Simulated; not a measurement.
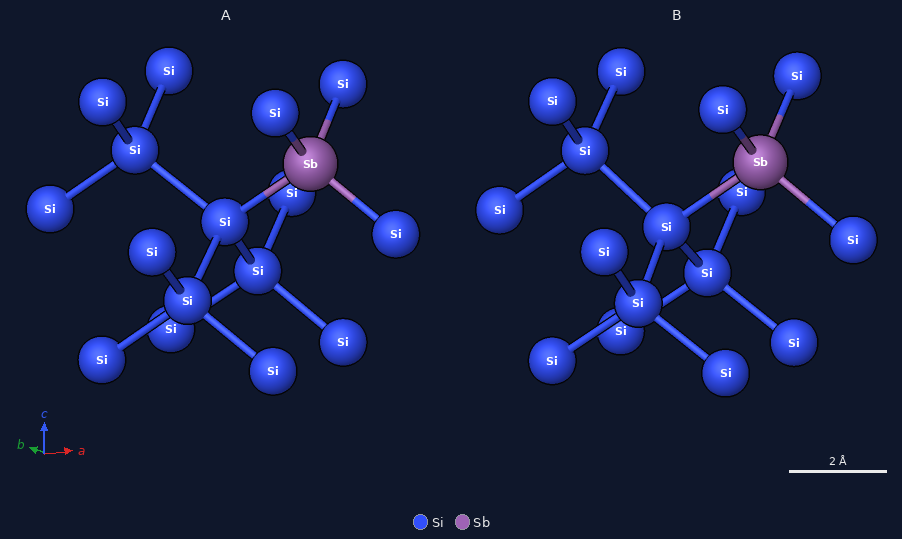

Two geometries of a defect cell of composition Si63Sb (cell charge +1), drawn at one scale. One is the start of a relaxation, the other its converged end. The picture is a ball-and-stick view of the atoms within 4.2 Å of the atom that moves most (axes of the cell of the calculation (origin shifted)), seen slightly off an axis.

Level of theory: DFT, PBEsol, PAW, plane waves. (plane-wave cutoff 420 eV; k-point mesh 1 × 1 × 1; mesh shifted by (0.25, 0.25, 0.25); no spin polarisation; atoms relaxed in a fixed cell; force threshold 0.03 eV/Å; at most 80 steps)

**Which of the two is the end point?**

Structure B is the relaxed one. The largest moves, 0.22 Å, are those of Si atoms. Largest moves by element: Si 0.22 Å, Sb 0.04 Å. The cell doesn't change. Some distances before and after: Sb–Si 2.325 → 2.553 Å, Sb–Si 2.365 → 2.553 Å, Si–Si 2.416 → 2.340 Å, Si–Si 2.386 → 2.340 Å. Among the angles between lasting bonds that change: Si–Si–Si 107.1° → 113.2°, Si–Si–Si 109.3° → 104.2°, Si–Si–Sb 110.2° → 105.3°. After 3 geometry steps the energy has fallen by 1.500 eV per cell of the calculation. Largest force component: 2.5 eV/Å at the start, 0.029 eV/Å at the end.

Limits of the set-up: the cell is charged, on a uniform background, and energies carry no finite-size correction.
